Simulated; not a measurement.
# Scatterers in a linear Co chain, part 4 of 7

Wanted: T(E), conductance and thermopower of the chain with each of a few defects.

DFT RPBE, plane waves, PAW; relaxation of a chain's period (the session's first sound run).

So far, conductance of the junction (G₀): step 4 (transmission between the leads, 14 atoms) 2.44. Also conductance of the lead as this run defines it (G₀): step 3 (the perfect wire) 2.50.

## Step 6: Relaxation of the scattering region, 15 atoms

This step: DFT RPBE, plane waves, PAW; relaxation of a junction in a chain, ends held.

System of this step: linear Co chain, H set into the chain. The cell holds 15 atoms: 14 Co and 1 H. Cell: a = 7.500 Å, b = 7.500 Å, c = 32.304 Å, α = 90.0°, β = 90.0°, γ = 90.0°. Regions: held atoms, 7 atoms (7 Co); free atoms, 8 atoms (7 Co and 1 H). Vacuum lies along a and b. The structure's axis is c.

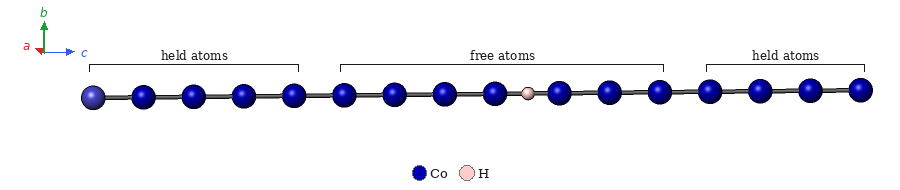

The cell of this step (cobalt blue, hydrogen pink). Some periodic images of atoms are drawn too.

8 atoms at the defect are free to relax, while 7 stay where the perfect chain has them, so that the ends still repeat as a lead.

Contents of input.yaml:

```yaml
crystal:
  lattice:
    - [7.5, 0.0, 0.0]
    - [0.0, 7.5, 0.0]
    - [0.0, 0.0, 32.3043639821]
  atoms:
    - { symbol: Co, position: [0.5, 0.5, 0.0], spin: 2.1 }
    - { symbol: Co, position: [0.5, 0.5, 0.070014786], spin: 2.1 }
    - { symbol: Co, position: [0.5, 0.5, 0.140029573], spin: 2.1 }
    - { symbol: Co, position: [0.5, 0.5, 0.210044359], spin: 2.1 }
    - { symbol: Co, position: [0.5, 0.5, 0.280059145], spin: 2.1 }
    - { symbol: Co, position: [0.5, 0.5, 0.350073932], spin: 2.1 }
    - { symbol: Co, position: [0.5, 0.5, 0.420088718], spin: 2.1 }
    - { symbol: Co, position: [0.5, 0.5, 0.490103504], spin: 2.1 }
    - { symbol: Co, position: [0.5, 0.5, 0.579911282], spin: 2.1 }
    - { symbol: Co, position: [0.5, 0.5, 0.649926068], spin: 2.1 }
    - { symbol: Co, position: [0.5, 0.5, 0.719940855], spin: 2.1 }
    - { symbol: Co, position: [0.5, 0.5, 0.789955641], spin: 2.1 }
    - { symbol: Co, position: [0.5, 0.5, 0.859970427], spin: 2.1 }
    - { symbol: Co, position: [0.5, 0.5, 0.929985214], spin: 2.1 }
    - { symbol: H, position: [0.5, 0.5, 0.536273737] }
magnetization:
  spin_polarized: true
kpoints:
  mp_grid: { grid: [1, 1, 2] }
scf:
  occupations: { method: fermi_dirac, width: 0.05 }
hamiltonian:
  xc: rpbe
relax:
  constraints: [{ sites: [0, 1, 2, 3, 11, 12, 13] }]
  f_tol: 0.03
  max_steps: 40
```

Command:

```
$ dft run input.yaml --threads 4 --pin off --max-ram 8192MiB --backend cpu --events-out ev --progress --plain --runs-dir out
```

Numbers of over 12 decimals in the logs are rounded to 6 here.

Output:

```text
[...]
Crystal: 15 atoms, lattice volume = 1817.120 Å³
Basis set: ecut = 420 eV, 35539 PW (Γ), exchange–correlation on 108×108×432 points (8 copies of the dense FFT grid, shifted against one another)
Bands: 162, of which v1, the nominal top of the filled ones, is band 120 counted from 1 (119 counted from 0)
Symmetry: 8 space group operations
[...]
k-points: 2
[...]
Starting moments: Σ|m| = 29.4 μB on 14 of 15 sites
[...]
SCF iter   1: F=—  HF=-71795.969105 eV  |F-HF|=—  |Δ(HF+E_count)|=         —  Δρ=3.13e-2 (↑3.13e-2 ↓1.05e-2)  dr2=2.27e1  dr2_m=4.05e0  M=32.905 μB ∫|m|=33.017 μB  β_m=0.30  ethr=3.10e-3  ⟨swp⟩=8.8  Hψ=2849  notcnv=0  defer=1
[...]
SCF iter  19: F=-71811.973430 eV  HF=-71811.973433 eV  |F-HF|=2.78e-6  |Δ(HF+E_count)|=   2.70e-5  Δρ=3.37e-5 (↑1.55e-5 ↓3.37e-5)  dr2=1.21e-5  dr2_m=7.08e-6  M=31.384 μB ∫|m|=31.988 μB  ethr=3.94e-9  ⟨swp⟩=2.0  Hψ=2162  notcnv=0
SCF 1 converged in 19 iterations: F = -71811.973430 eV  dr2 = 1.21e-5
[...]
relax step   1: F+E_penalty+E_count = -71811.97343013 eV  Δ(F+E_penalty+E_count) = +0.000e0 eV  max|allowed force component| = 3.074e0 eV/Å  Δτ_max = 0.0000 Å  (19 SCF iters, dr2 threshold 2.25e-5 eV, accepted)
[...]
SCF iter   6: F=-71812.221538 eV  HF=-71812.221582 eV  |F-HF|=4.35e-5  |Δ(HF+E_count)|=   5.09e-5  Δρ=5.04e-5 (↑1.18e-5 ↓5.04e-5)  dr2=4.60e-5  dr2_m=9.17e-6  M=31.435 μB ∫|m|=32.047 μB  ethr=3.00e-8  ⟨swp⟩=2.5  Hψ=2008  notcnv=0
SCF 2 converged in 6 iterations: F = -71812.221538 eV  dr2 = 4.60e-5
relax step   2: F+E_penalty+E_count = -71812.22153826 eV  Δ(F+E_penalty+E_count) = -2.481e-1 eV  max|allowed force component| = 1.877e0 eV/Å  Δτ_max = 0.0745 Å  (6 SCF iters, dr2 threshold 1.00e-4 eV, accepted)
SCF iter   1: F=—  HF=-71812.283200 eV  |F-HF|=—  |Δ(HF+E_count)|=         —  Δρ=4.57e-3 (↑3.42e-3 ↓4.57e-3)  dr2=1.66e-1  dr2_m=2.05e-1  M=31.529 μB ∫|m|=32.166 μB  β_m=0.30  ethr=5.48e-4  ⟨swp⟩=5.5  Hψ=1943  notcnv=0  defer=72
[...]
SCF iter   8: F=-71812.414949 eV  HF=-71812.414970 eV  |F-HF|=2.14e-5  |Δ(HF+E_count)|=   2.29e-7  Δρ=3.50e-5 (↑6.90e-6 ↓3.50e-5)  dr2=2.44e-5  dr2_m=4.44e-6  M=31.521 μB ∫|m|=32.157 μB  ethr=2.28e-8  ⟨swp⟩=1.0  Hψ=1787  notcnv=0
SCF 3 converged in 8 iterations: F = -71812.414949 eV  dr2 = 2.44e-5
[...]
relax step   3: F+E_penalty+E_count = -71812.41494913 eV  Δ(F+E_penalty+E_count) = -1.934e-1 eV  max|allowed force component| = 2.751e-1 eV/Å  Δτ_max = 0.1308 Å  (8 SCF iters, dr2 threshold 1.00e-4 eV, accepted)
[...]
relax step   4: F+E_penalty+E_count = -71812.42224592 eV  Δ(F+E_penalty+E_count) = -7.297e-3 eV  max|allowed force component| = 4.774e-2 eV/Å  Δτ_max = 0.0300 Å  (8 SCF iters, dr2 threshold 4.73e-6 eV, accepted)
[...]
relax step   5: F+E_penalty+E_count = -71812.42254949 eV  Δ(F+E_penalty+E_count) = -3.036e-4 eV  max|allowed force component| = 3.953e-2 eV/Å  Δτ_max = 0.0074 Å  (10 SCF iters, accepted)
SCF iter   1: F=—  HF=-71812.423488 eV  |F-HF|=—  |Δ(HF+E_count)|=         —  Δρ=1.18e-4 (↑9.23e-5 ↓1.18e-4)  dr2=1.15e-4  dr2_m=1.44e-4  M=31.539 μB ∫|m|=32.181 μB  β_m=0.65  ethr=8.24e-7  ⟨swp⟩=3.2  Hψ=1299  notcnv=0  defer=74
[...]
SCF iter   7: F=-71812.422649 eV  HF=-71812.422649 eV  |F-HF|=7.90e-8  |Δ(HF+E_count)|=   5.82e-9  Δρ=1.95e-6 (↑8.81e-7 ↓1.95e-6)  dr2=8.76e-8  dr2_m=1.20e-8  M=31.539 μB ∫|m|=32.180 μB  ethr=2.83e-11  ⟨swp⟩=2.0  Hψ=2254  notcnv=0
SCF 6 converged in 7 iterations: F = -71812.422649 eV  dr2 = 8.76e-8
relax step   6: F+E_penalty+E_count = -71812.42264854 eV  Δ(F+E_penalty+E_count) = -9.906e-5 eV  max|allowed force component| = 2.177e-3 eV/Å  Δτ_max = 0.0025 Å  (7 SCF iters, accepted)
SCF converged after 7 iterations
Magnetization: 31.5389 μB (135.2694 up, 103.7306 down)
Absolute magnetization: 32.1812 μB (∫|ρ↑−ρ↓|, with the PAW one-centre terms)
[...]
Per-site moments (μB) at R_I (Å): [(2.106870, 0.932986), (2.108991, 0.932986), (2.078547, 0.932986), (2.085423, 0.902036), (2.073222, 0.902036), (2.043060, 0.924619), (2.113224, 0.879940), (1.767597, 0.680454), (1.769965, 0.680533), (2.109120, 0.878876), (2.039611, 0.912535), (2.082608, 0.912535), (2.109760, 0.932986), (2.084702, 0.932986), (-0.014037, 0.680454)]
Free energy (F): -71812.422649 eV
[...]
Internal energy: -71812.316634 eV  (E = F + TS)
E sigma→0 (E₀):  -71812.369641 eV
Entropy (-TS):   -0.106015 eV (-7.068 meV/atom)
Fermi energy:    -2.272129 eV
[...]
--- Forces (eV/Å), atoms counted from 1 ---
  atom   1  Co    -0.00000000     0.00000000     0.15144838
  atom   2  Co     0.00000000     0.00000000    -0.13475991
  atom   3  Co    -0.00000000     0.00000000    -0.10231358
  atom   4  Co    -0.00000000     0.00000000    -0.12283977
  atom   5  Co     0.00000000     0.00000000     0.00027787
  atom   6  Co    -0.00000000     0.00000000     0.00040268
  atom   7  Co     0.00000000     0.00000000    -0.00090736
  atom   8  Co     0.00000000     0.00000000    -0.00149371
  atom   9  Co    -0.00000000     0.00000000    -0.00217739
  atom  10  Co     0.00000000     0.00000000    -0.00161202
  atom  11  Co    -0.00000000     0.00000000     0.00111793
  atom  12  Co     0.00000000     0.00000000     0.30836261
  atom  13  Co     0.00000000     0.00000000    -0.06267252
  atom  14  Co    -0.00000000     0.00000000    -0.03476495
  atom  15  H      0.00000000     0.00000000     0.00195356
  max |Σ_I F_I| component: 2.18e-5 eV/Å
--- Relaxed structure (6 steps of the walk, 6 accepted, 0 SCFs on fresh bases) ---
  F+E_penalty+E_count = -71812.42264854 eV   max|allowed force component| = 2.177e-3 eV/Å
  atoms:
    - { symbol: Co, position: [0.5, 0.5, 0.0] }
    - { symbol: Co, position: [0.5, 0.5, 0.070015] }
    - { symbol: Co, position: [0.5, 0.5, 0.140029573] }
    - { symbol: Co, position: [0.5, 0.5, 0.210044] }
    - { symbol: Co, position: [0.5, 0.5, 0.277737] }
    - { symbol: Co, position: [0.5, 0.5, 0.347123] }
    - { symbol: Co, position: [0.5, 0.5, 0.417035] }
    - { symbol: Co, position: [0.5, 0.5, 0.483069] }
    - { symbol: Co, position: [0.5, 0.5, 0.585203] }
    - { symbol: Co, position: [0.5, 0.5, 0.651157] }
    - { symbol: Co, position: [0.5, 0.5, 0.721476] }
    - { symbol: Co, position: [0.5, 0.5, 0.789956] }
    - { symbol: Co, position: [0.5, 0.5, 0.859970] }
    - { symbol: Co, position: [0.5, 0.5, 0.929985] }
    - { symbol: H, position: [0.5, 0.5, 0.534133] }
```

Elapsed: 78 s, on 4 threads of INTEL XEON PLATINUM 8581C at 2.30GHz (Emerald Rapids), shared host; peak memory 4.6 GiB.

Relaxation path:

```
step  energy less that of the first step (eV)  largest force component (eV/Å)
   1                                   0.0000                          3.0745
   2                                  -0.2481                          1.8766
   3                                  -0.4415                          0.2751
   4                                  -0.4488                          0.0477
   5                                  -0.4491                          0.0395
   6                                  -0.4492                          0.0022
```

The run keeps the 8 symmetry operations that it works with, so distortions that break them were not tested.

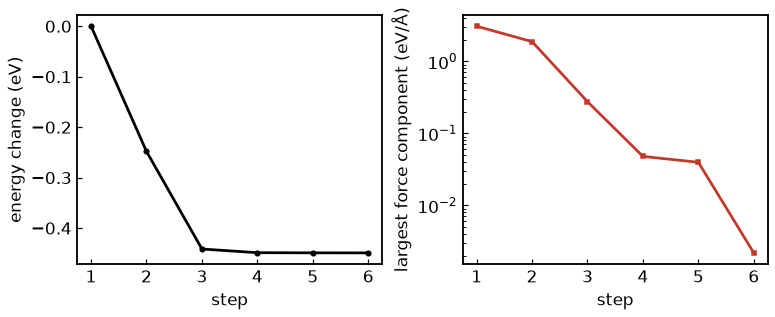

Energy and largest force along the relaxation.

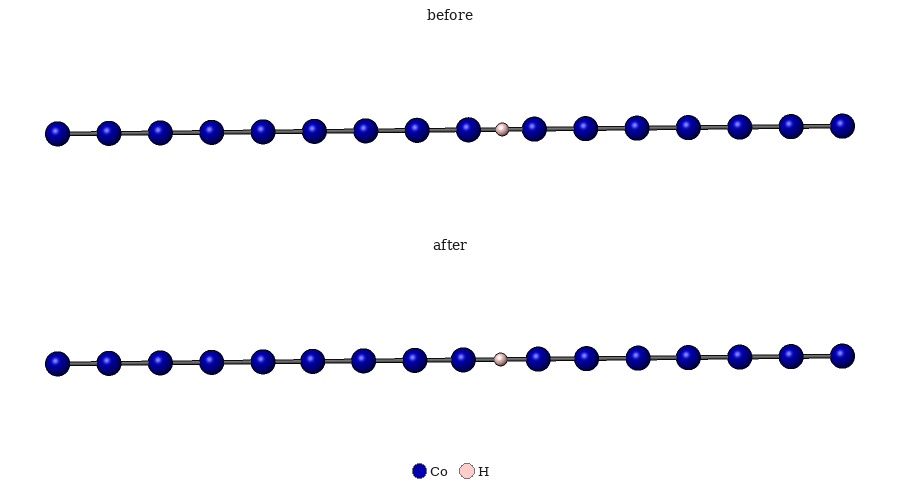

The structure before and after the relaxation, drawn at the same scale.

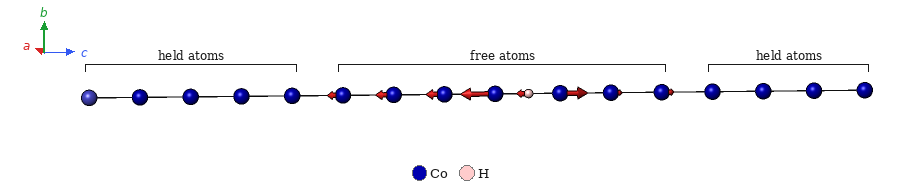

Displacements in the relaxation, exaggerated; the longest in the cell stands for 0.23 Å. Some periodic images of atoms are drawn too.

The atoms that moved most (Å):

| atom | dx | dy | dz | length |
| --- | --- | --- | --- | --- |
| Co8 | 0.000 | 0.000 | -0.227 | 0.227 |
| Co9 | 0.000 | 0.000 | 0.171 | 0.171 |
| Co7 | 0.000 | 0.000 | -0.099 | 0.099 |
| Co6 | 0.000 | 0.000 | -0.095 | 0.095 |
| Co5 | 0.000 | 0.000 | -0.075 | 0.075 |
| H15 | 0.000 | 0.000 | -0.069 | 0.069 |
| Co11 | 0.000 | 0.000 | 0.050 | 0.050 |
| Co10 | 0.000 | 0.000 | 0.040 | 0.040 |

This step gave:

| Item | Value |
| --- | --- |
| energy at zero smearing | -71812.3696 eV |
| absolute moment | 32.18 μB |

Site moment by atom:

| atom | site moment (μB) |
| --- | --- |
| Co1 | 2.11 |
| Co2 | 2.11 |
| Co3 | 2.08 |
| Co4 | 2.09 |
| Co5 | 2.07 |
| Co6 | 2.04 |
| Co7 | 2.11 |
| Co8 | 1.77 |
| Co9 | 1.77 |
| Co10 | 2.11 |
| Co11 | 2.04 |
| Co12 | 2.08 |
| Co13 | 2.11 |
| Co14 | 2.08 |
| H15 | -0.01 |

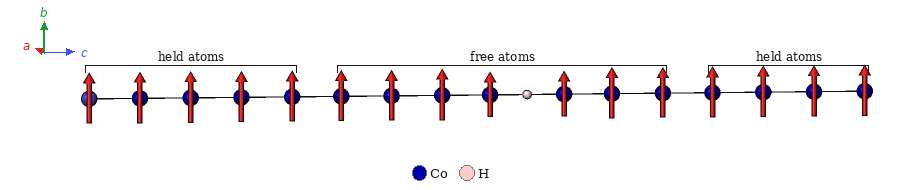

Site moment as arrows, the longest 2.11 μB. Up and down stand for the sign. Arrows give size and sign along the axis of quantisation, drawn up and down the page. Some periodic images of atoms are drawn too.

The largest force component on a free atom ends at 0.002 eV/Å, under the limit of 0.03. H ends nearest to Co at 1.65 Å and Co at 1.65 Å.

(Part 4 of 7 ends here.)

[Logs are printed without paths, hosts, clocks, repeated set-up lines and the standing remarks that a program may print on its own settings, such as how far it seeks lower states.]

[Hosts, paths, dates, database ids (printed as entryN), source tags and the programs' standing remarks are cut or masked in the printed files.]
